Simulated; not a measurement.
**Molecular dynamics of BH2SCl2F (part 1 of 3)**

System: BH2SCl2F.
Method: RHF/def2-SVP.

It belongs to a series of runs on one base structure; here: dynamics from the highest image of the converged band. Figures and captions count atoms from 1; the log counts them from 0 in places.

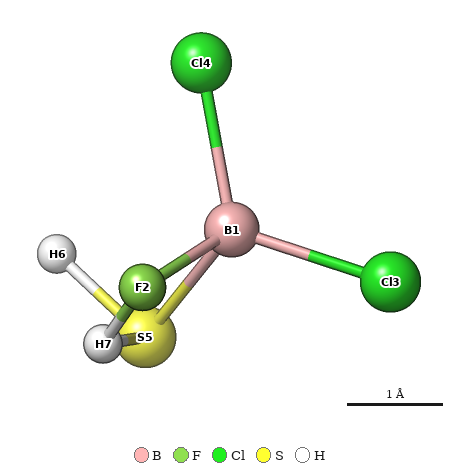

*The input geometry (ball-and-stick view, seen at a tilt; atoms are numbered from 1 in the order of the input).*

Bond lengths as drawn: B–Cl 1.79 Å, B–F 1.56 Å, B–S 2.00 Å, F–H 1.15 Å and H–S 1.34 to 1.64 Å.

**Results in brief**

```json
{"quantity": "outcome", "value": "finished"}
{"quantity": "mean temperature over the second half", "value": "2824 K"}
{"quantity": "trajectory", "value": "200 steps, 100 fs"}
{"quantity": "ensemble", "value": "nve"}
{"quantity": "temperature in the input", "value": "100.0 K"}
{"quantity": "time step", "value": "0.5 fs"}
{"quantity": "potential energy (last step)", "value": "−39223.7393 eV"}
{"quantity": "mean-field energy (last step)", "value": "−39223.7393 eV"}
{"quantity": "largest force (length of the vector) (last step)", "value": "3.285 eV/Å"}
{"quantity": "hardware", "value": "1 thread of Arm Neoverse V1, 24 GiB of memory available, shared host"}
{"quantity": "wall time", "value": "6.8 min"}
{"quantity": "peak memory", "value": "0.18 GiB"}
```

**Notes**

So short a trajectory is not equilibrated.

**Input file**
```yaml
crystal:
  periodic: [false, false, false]
  atoms:
    - { symbol: B, position_ang: [0.063635, -0.344245, -0.075103] }
    - { symbol: F, position_ang: [-0.089282, -0.03513, 1.448127] }
    - { symbol: Cl, position_ang: [1.585947, 0.393676, -0.654203] }
    - { symbol: Cl, position_ang: [-1.465851, 0.061814, -0.90985] }
    - { symbol: S, position_ang: [0.293147, -2.282436, 0.368387] }
    - { symbol: H, position_ang: [-0.985564, -2.657183, 0.267554] }
    - { symbol: H, position_ang: [0.070467, -1.165995, 1.552288] }
basis:
  gaussian: { orbitals: def2-SVP }
hamiltonian:
  xc: hf
md:
  timestep: 0.5
  n_steps: 200
  ensemble: nve
  temperature: 100.0
  initial_velocities: maxwell_boltzmann
  seed: 3999
```

Command:
```bash
dft run input.yaml --threads 1 --pin off --max-ram 2048MiB --backend cpu --events-out ev --progress --plain --runs-dir out
```

**The program's output**
```
Engine: dft, aarch64-unknown-linux-gnu
Functional definition: HF
  exchange = exact_x
  correlation = 0
944 factors; integrals over basis functions are off by at most 3.0e-4 eV
mean field evaluation 1: about -39219.4290 eV, gradient 2.7e1 eV
mean field evaluation 2: about -39219.5831 eV, gradient 2.7e1 eV
mean field evaluation 4: about -39221.6310 eV, gradient 2.6e0 eV
mean field evaluation 8: about -39221.6715 eV, gradient 2.5e-4 eV
mean field -39221.67148386 eV, -1441.3698416280 hartree, gradient 2.5e-5 eV, S^2 0.000000; 0 other end points of the search recorded, 0 dependent functions left out
the calculation of the forces begins
reference -39221.67148386 eV, -1441.3698416280 hartree; 33, 33 occupied and 59, 59 virtual orbitals, 944 factors
md step     0: t =     0.00 fs  T =   100.0 K  F+E_penalty+E_count = -39221.67148386 eV  E_kin = 0.064630 eV  conserved = -39221.60685386 eV  (35 SCF iters)
these checks for a lower state are left out or cut short: starts, cluster_reference, orbital_swaps, neighbouring_geometries, increment
944 factors; integrals over basis functions are off by at most 3.0e-4 eV
mean field evaluation 16: about -39221.6711 eV, gradient 7.6e-3 eV
mean field -39221.67105614 eV, -1441.3698259096 hartree, gradient 7.9e-5 eV, S^2 0.000000; 0 other end points of the search recorded, 0 dependent functions left out
the calculation of the forces begins
reference -39221.67105614 eV, -1441.3698259096 hartree; 33, 33 occupied and 59, 59 virtual orbitals, 944 factors
md step     1: t =     0.50 fs  T =    99.3 K  F+E_penalty+E_count = -39221.67105614 eV  E_kin = 0.064205 eV  conserved = -39221.60685088 eV  (35 SCF iters)
[... from here on the SCF iterations and repeated set-up lines of each step are left out, up to the last step ...]
md step     2: t =     1.00 fs  T =    97.4 K  F+E_penalty+E_count = -39221.66982317 eV  E_kin = 0.062981 eV  conserved = -39221.60684234 eV  (35 SCF iters)
md step     3: t =     1.50 fs  T =    94.5 K  F+E_penalty+E_count = -39221.66792168 eV  E_kin = 0.061093 eV  conserved = -39221.60682899 eV  (35 SCF iters)
md step     4: t =     2.00 fs  T =    90.9 K  F+E_penalty+E_count = -39221.66556479 eV  E_kin = 0.058753 eV  conserved = -39221.60681201 eV  (35 SCF iters)
md step     5: t =     2.50 fs  T =    87.0 K  F+E_penalty+E_count = -39221.66302403 eV  E_kin = 0.056232 eV  conserved = -39221.60679248 eV  (35 SCF iters)
md step     6: t =     3.00 fs  T =    83.3 K  F+E_penalty+E_count = -39221.66061193 eV  E_kin = 0.053840 eV  conserved = -39221.60677177 eV  (35 SCF iters)
md step     7: t =     3.50 fs  T =    80.3 K  F+E_penalty+E_count = -39221.65866645 eV  E_kin = 0.051917 eV  conserved = -39221.60674929 eV  (35 SCF iters)
md step     8: t =     4.00 fs  T =    78.6 K  F+E_penalty+E_count = -39221.65754861 eV  E_kin = 0.050824 eV  conserved = -39221.60672479 eV  (34 SCF iters)
md step     9: t =     4.50 fs  T =    78.8 K  F+E_penalty+E_count = -39221.65764867 eV  E_kin = 0.050951 eV  conserved = -39221.60669734 eV  (34 SCF iters)
md step    10: t =     5.00 fs  T =    81.6 K  F+E_penalty+E_count = -39221.65940679 eV  E_kin = 0.052742 eV  conserved = -39221.60666464 eV  (35 SCF iters)
md step    11: t =     5.50 fs  T =    87.8 K  F+E_penalty+E_count = -39221.66334913 eV  E_kin = 0.056725 eV  conserved = -39221.60662363 eV  (35 SCF iters)
md step    12: t =     6.00 fs  T =    98.4 K  F+E_penalty+E_count = -39221.67013603 eV  E_kin = 0.063565 eV  conserved = -39221.60657069 eV  (35 SCF iters)
md step    13: t =     6.50 fs  T =   114.7 K  F+E_penalty+E_count = -39221.68061949 eV  E_kin = 0.074117 eV  conserved = -39221.60650291 eV  (35 SCF iters)
md step    14: t =     7.00 fs  T =   138.5 K  F+E_penalty+E_count = -39221.69589820 eV  E_kin = 0.089480 eV  conserved = -39221.60641773 eV  (34 SCF iters)
md step    15: t =     7.50 fs  T =   171.8 K  F+E_penalty+E_count = -39221.71735968 eV  E_kin = 0.111043 eV  conserved = -39221.60631654 eV  (37 SCF iters)
md step    16: t =     8.00 fs  T =   217.3 K  F+E_penalty+E_count = -39221.74667582 eV  E_kin = 0.140469 eV  conserved = -39221.60620671 eV  (38 SCF iters)
md step    17: t =     8.50 fs  T =   277.9 K  F+E_penalty+E_count = -39221.78571109 eV  E_kin = 0.179605 eV  conserved = -39221.60610606 eV  (38 SCF iters)
md step    18: t =     9.00 fs  T =   356.2 K  F+E_penalty+E_count = -39221.83628078 eV  E_kin = 0.230235 eV  conserved = -39221.60604620 eV  (38 SCF iters)
md step    19: t =     9.50 fs  T =   454.3 K  F+E_penalty+E_count = -39221.89970433 eV  E_kin = 0.293629 eV  conserved = -39221.60607510 eV  (60 SCF iters)
md step    20: t =    10.00 fs  T =   572.3 K  F+E_penalty+E_count = -39221.97613992 eV  E_kin = 0.369894 eV  conserved = -39221.60624544 eV  (37 SCF iters)
md step    21: t =    10.50 fs  T =   707.5 K  F+E_penalty+E_count = -39222.06384247 eV  E_kin = 0.457252 eV  conserved = -39221.60659006 eV  (36 SCF iters)
md step    22: t =    11.00 fs  T =   853.5 K  F+E_penalty+E_count = -39222.15870636 eV  E_kin = 0.551625 eV  conserved = -39221.60708090 eV  (37 SCF iters)
md step    23: t =    11.50 fs  T =  1001.2 K  F+E_penalty+E_count = -39222.25467237 eV  E_kin = 0.647081 eV  conserved = -39221.60759142 eV  (36 SCF iters)
md step    24: t =    12.00 fs  T =  1141.3 K  F+E_penalty+E_count = -39222.34550498 eV  E_kin = 0.737600 eV  conserved = -39221.60790545 eV  (37 SCF iters)
md step    25: t =    12.50 fs  T =  1268.7 K  F+E_penalty+E_count = -39222.42776838 eV  E_kin = 0.819951 eV  conserved = -39221.60781757 eV  (37 SCF iters)
md step    26: t =    13.00 fs  T =  1386.7 K  F+E_penalty+E_count = -39222.50354487 eV  E_kin = 0.896232 eV  conserved = -39221.60731262 eV  (37 SCF iters)
md step    27: t =    13.50 fs  T =  1506.6 K  F+E_penalty+E_count = -39222.58041087 eV  E_kin = 0.973716 eV  conserved = -39221.60669537 eV  (36 SCF iters)
md step    28: t =    14.00 fs  T =  1641.0 K  F+E_penalty+E_count = -39222.66706157 eV  E_kin = 1.060595 eV  conserved = -39221.60646610 eV  (37 SCF iters)
md step    29: t =    14.50 fs  T =  1794.1 K  F+E_penalty+E_count = -39222.76646016 eV  E_kin = 1.159518 eV  conserved = -39221.60694191 eV  (37 SCF iters)
md step    30: t =    15.00 fs  T =  1955.3 K  F+E_penalty+E_count = -39222.87165485 eV  E_kin = 1.263684 eV  conserved = -39221.60797044 eV  (36 SCF iters)
md step    31: t =    15.50 fs  T =  2102.7 K  F+E_penalty+E_count = -39222.96803553 eV  E_kin = 1.358982 eV  conserved = -39221.60905389 eV  (36 SCF iters)
md step    32: t =    16.00 fs  T =  2213.5 K  F+E_penalty+E_count = -39223.04032032 eV  E_kin = 1.430579 eV  conserved = -39221.60974101 eV  (37 SCF iters)
md step    33: t =    16.50 fs  T =  2273.1 K  F+E_penalty+E_count = -39223.07899628 eV  E_kin = 1.469122 eV  conserved = -39221.60987395 eV  (37 SCF iters)
md step    34: t =    17.00 fs  T =  2279.3 K  F+E_penalty+E_count = -39223.08268352 eV  E_kin = 1.473123 eV  conserved = -39221.60956033 eV  (36 SCF iters)
md step    35: t =    17.50 fs  T =  2239.9 K  F+E_penalty+E_count = -39223.05668131 eV  E_kin = 1.447671 eV  conserved = -39221.60901079 eV  (38 SCF iters)
md step    36: t =    18.00 fs  T =  2168.5 K  F+E_penalty+E_count = -39223.00991685 eV  E_kin = 1.401505 eV  conserved = -39221.60841161 eV  (37 SCF iters)
md step    37: t =    18.50 fs  T =  2080.0 K  F+E_penalty+E_count = -39222.95215792 eV  E_kin = 1.344283 eV  conserved = -39221.60787512 eV  (38 SCF iters)
md step    38: t =    19.00 fs  T =  1987.9 K  F+E_penalty+E_count = -39222.89224894 eV  E_kin = 1.284800 eV  conserved = -39221.60744893 eV  (38 SCF iters)
md step    39: t =    19.50 fs  T =  1903.4 K  F+E_penalty+E_count = -39222.83731743 eV  E_kin = 1.230178 eV  conserved = -39221.60713973 eV  (38 SCF iters)
md step    40: t =    20.00 fs  T =  1834.6 K  F+E_penalty+E_count = -39222.79261021 eV  E_kin = 1.185675 eV  conserved = -39221.60693535 eV  (38 SCF iters)
md step    41: t =    20.50 fs  T =  1786.8 K  F+E_penalty+E_count = -39222.76161546 eV  E_kin = 1.154791 eV  conserved = -39221.60682440 eV  (38 SCF iters)
md step    42: t =    21.00 fs  T =  1763.0 K  F+E_penalty+E_count = -39222.74620618 eV  E_kin = 1.139402 eV  conserved = -39221.60680387 eV  (38 SCF iters)
md step    43: t =    21.50 fs  T =  1763.5 K  F+E_penalty+E_count = -39222.74666499 eV  E_kin = 1.139780 eV  conserved = -39221.60688527 eV  (39 SCF iters)
md step    44: t =    22.00 fs  T =  1786.2 K  F+E_penalty+E_count = -39222.76152542 eV  E_kin = 1.154437 eV  conserved = -39221.60708867 eV  (38 SCF iters)
md step    45: t =    22.50 fs  T =  1825.6 K  F+E_penalty+E_count = -39222.78729284 eV  E_kin = 1.179859 eV  conserved = -39221.60743413 eV  (38 SCF iters)
md step    46: t =    23.00 fs  T =  1872.7 K  F+E_penalty+E_count = -39222.81822485 eV  E_kin = 1.210312 eV  conserved = -39221.60791307 eV  (39 SCF iters)
md step    47: t =    23.50 fs  T =  1915.7 K  F+E_penalty+E_count = -39222.84656659 eV  E_kin = 1.238110 eV  conserved = -39221.60845646 eV  (39 SCF iters)
md step    48: t =    24.00 fs  T =  1941.6 K  F+E_penalty+E_count = -39222.86376913 eV  E_kin = 1.254876 eV  conserved = -39221.60889269 eV  (39 SCF iters)
md step    49: t =    24.50 fs  T =  1940.6 K  F+E_penalty+E_count = -39222.86319526 eV  E_kin = 1.254242 eV  conserved = -39221.60895335 eV  (38 SCF iters)
md step    50: t =    25.00 fs  T =  1912.0 K  F+E_penalty+E_count = -39222.84410531 eV  E_kin = 1.235722 eV  conserved = -39221.60838293 eV  (38 SCF iters)
md step    51: t =    25.50 fs  T =  1869.1 K  F+E_penalty+E_count = -39222.81516800 eV  E_kin = 1.207975 eV  conserved = -39221.60719283 eV  (38 SCF iters)
md step    52: t =    26.00 fs  T =  1838.4 K  F+E_penalty+E_count = -39222.79398135 eV  E_kin = 1.188140 eV  conserved = -39221.60584159 eV  (37 SCF iters)
md step    53: t =    26.50 fs  T =  1848.8 K  F+E_penalty+E_count = -39222.80001400 eV  E_kin = 1.194880 eV  conserved = -39221.60513416 eV  (38 SCF iters)
md step    54: t =    27.00 fs  T =  1914.9 K  F+E_penalty+E_count = -39222.84324173 eV  E_kin = 1.237627 eV  conserved = -39221.60561482 eV  (38 SCF iters)
md step    55: t =    27.50 fs  T =  2026.4 K  F+E_penalty+E_count = -39222.91666784 eV  E_kin = 1.309667 eV  conserved = -39221.60700039 eV  (39 SCF iters)
md step    56: t =    28.00 fs  T =  2152.4 K  F+E_penalty+E_count = -39222.99962398 eV  E_kin = 1.391084 eV  conserved = -39221.60853973 eV  (38 SCF iters)
md step    57: t =    28.50 fs  T =  2257.8 K  F+E_penalty+E_count = -39223.06874493 eV  E_kin = 1.459212 eV  conserved = -39221.60953296 eV  (39 SCF iters)
md step    58: t =    29.00 fs  T =  2318.7 K  F+E_penalty+E_count = -39223.10832855 eV  E_kin = 1.498581 eV  conserved = -39221.60974788 eV  (38 SCF iters)
md step    59: t =    29.50 fs  T =  2328.4 K  F+E_penalty+E_count = -39223.11419293 eV  E_kin = 1.504846 eV  conserved = -39221.60934733 eV  (39 SCF iters)
md step    60: t =    30.00 fs  T =  2294.7 K  F+E_penalty+E_count = -39223.09167804 eV  E_kin = 1.483048 eV  conserved = -39221.60863006 eV  (39 SCF iters)
md step    61: t =    30.50 fs  T =  2233.5 K  F+E_penalty+E_count = -39223.05133991 eV  E_kin = 1.443490 eV  conserved = -39221.60785033 eV  (38 SCF iters)
md step    62: t =    31.00 fs  T =  2162.9 K  F+E_penalty+E_count = -39223.00507010 eV  E_kin = 1.397909 eV  conserved = -39221.60716095 eV  (39 SCF iters)
md step    63: t =    31.50 fs  T =  2099.6 K  F+E_penalty+E_count = -39222.96361186 eV  E_kin = 1.356979 eV  conserved = -39221.60663246 eV  (39 SCF iters)
md step    64: t =    32.00 fs  T =  2056.4 K  F+E_penalty+E_count = -39222.93531787 eV  E_kin = 1.329031 eV  conserved = -39221.60628712 eV  (39 SCF iters)
md step    65: t =    32.50 fs  T =  2041.7 K  F+E_penalty+E_count = -39222.92567400 eV  E_kin = 1.319544 eV  conserved = -39221.60612965 eV  (39 SCF iters)
md step    66: t =    33.00 fs  T =  2059.4 K  F+E_penalty+E_count = -39222.93715832 eV  E_kin = 1.330996 eV  conserved = -39221.60616201 eV  (38 SCF iters)
md step    67: t =    33.50 fs  T =  2108.6 K  F+E_penalty+E_count = -39222.96918447 eV  E_kin = 1.362794 eV  conserved = -39221.60639012 eV  (38 SCF iters)
md step    68: t =    34.00 fs  T =  2183.5 K  F+E_penalty+E_count = -39223.01803533 eV  E_kin = 1.411215 eV  conserved = -39221.60682033 eV  (39 SCF iters)
md step    69: t =    34.50 fs  T =  2273.6 K  F+E_penalty+E_count = -39223.07685825 eV  E_kin = 1.469416 eV  conserved = -39221.60744178 eV  (38 SCF iters)
md step    70: t =    35.00 fs  T =  2363.9 K  F+E_penalty+E_count = -39223.13598477 eV  E_kin = 1.527789 eV  conserved = -39221.60819540 eV  (39 SCF iters)
md step    71: t =    35.50 fs  T =  2437.1 K  F+E_penalty+E_count = -39223.18404029 eV  E_kin = 1.575108 eV  conserved = -39221.60893240 eV  (39 SCF iters)
md step    72: t =    36.00 fs  T =  2477.2 K  F+E_penalty+E_count = -39223.21041992 eV  E_kin = 1.601032 eV  conserved = -39221.60938838 eV  (38 SCF iters)
md step    73: t =    36.50 fs  T =  2475.9 K  F+E_penalty+E_count = -39223.20938988 eV  E_kin = 1.600156 eV  conserved = -39221.60923398 eV  (39 SCF iters)
md step    74: t =    37.00 fs  T =  2439.4 K  F+E_penalty+E_count = -39223.18488248 eV  E_kin = 1.576584 eV  conserved = -39221.60829803 eV  (38 SCF iters)
md step    75: t =    37.50 fs  T =  2392.1 K  F+E_penalty+E_count = -39223.15279716 eV  E_kin = 1.546030 eV  conserved = -39221.60676756 eV  (39 SCF iters)
md step    76: t =    38.00 fs  T =  2369.8 K  F+E_penalty+E_count = -39223.13703317 eV  E_kin = 1.531601 eV  conserved = -39221.60543228 eV  (38 SCF iters)
md step    77: t =    38.50 fs  T =  2402.4 K  F+E_penalty+E_count = -39223.15784885 eV  E_kin = 1.552697 eV  conserved = -39221.60515215 eV  (39 SCF iters)
md step    78: t =    39.00 fs  T =  2496.2 K  F+E_penalty+E_count = -39223.21942701 eV  E_kin = 1.613275 eV  conserved = -39221.60615214 eV  (39 SCF iters)
md step    79: t =    39.50 fs  T =  2628.6 K  F+E_penalty+E_count = -39223.30665124 eV  E_kin = 1.698843 eV  conserved = -39221.60780849 eV  (39 SCF iters)
md step    80: t =    40.00 fs  T =  2761.6 K  F+E_penalty+E_count = -39223.39404603 eV  E_kin = 1.784828 eV  conserved = -39221.60921851 eV  (38 SCF iters)
md step    81: t =    40.50 fs  T =  2861.2 K  F+E_penalty+E_count = -39223.45906251 eV  E_kin = 1.849198 eV  conserved = -39221.60986442 eV  (39 SCF iters)
md step    82: t =    41.00 fs  T =  2909.6 K  F+E_penalty+E_count = -39223.49023948 eV  E_kin = 1.880480 eV  conserved = -39221.60975983 eV  (39 SCF iters)
md step    83: t =    41.50 fs  T =  2906.5 K  F+E_penalty+E_count = -39223.48764937 eV  E_kin = 1.878451 eV  conserved = -39221.60919886 eV  (39 SCF iters)
md step    84: t =    42.00 fs  T =  2863.0 K  F+E_penalty+E_count = -39223.45886543 eV  E_kin = 1.850378 eV  conserved = -39221.60848775 eV  (39 SCF iters)
md step    85: t =    42.50 fs  T =  2795.2 K  F+E_penalty+E_count = -39223.41436720 eV  E_kin = 1.806540 eV  conserved = -39221.60782729 eV  (38 SCF iters)
md step    86: t =    43.00 fs  T =  2718.6 K  F+E_penalty+E_count = -39223.36432841 eV  E_kin = 1.757020 eV  conserved = -39221.60730878 eV  (39 SCF iters)
```
